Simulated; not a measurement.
# The crystal structure of BaZrSe₃

BaZrSe₃ (space group P4/mbm, No. 127), a = 7.156 Å and c = 5.363 Å. This is the relaxed structure, by PBEsol.

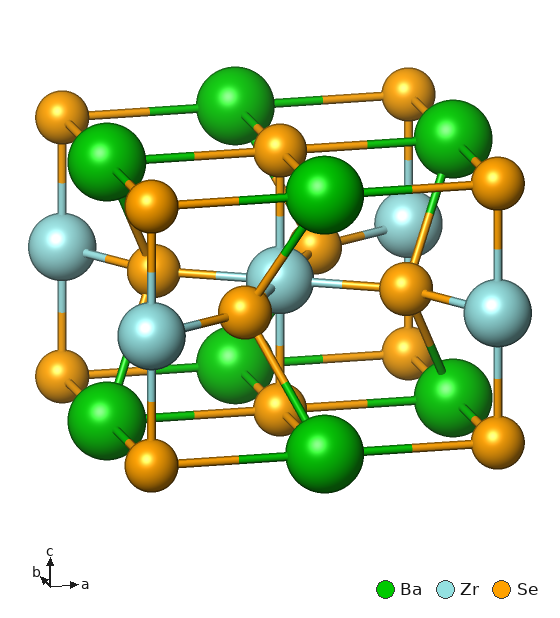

The picture shows more atoms than one cell owns: a corner is shared by eight cells, an edge by four and a face by two. That gives:

```
element        place  drawn  share of each  atoms
     Ba   on an edge      8            1/4      2
     Zr   on an edge      4            1/4      1
     Zr       inside      1              1      1
     Se  at a corner      8            1/8      1
     Se    on a face      2            1/2      1
     Se       inside      4              1      4
```

So the cell holds 2 Ba, 2 Zr and 6 Se, which is two formula units of BaZrSe₃.

Its volume is 274.60 Å³ and the atoms in it weigh 930.93 u, so the density is 930.93 × 1.6605 / 274.60 = 5.63 g/cm³.

This arrangement was built for the calculation; it isn't taken from a measured crystal.

Measured cost: 38 s on 4 threads of Arm Neoverse V2, shared host (cell relaxation, PBEsol, BaZrSe3, 10 atoms, k-mesh 4×4×6, cutoff 420 eV).
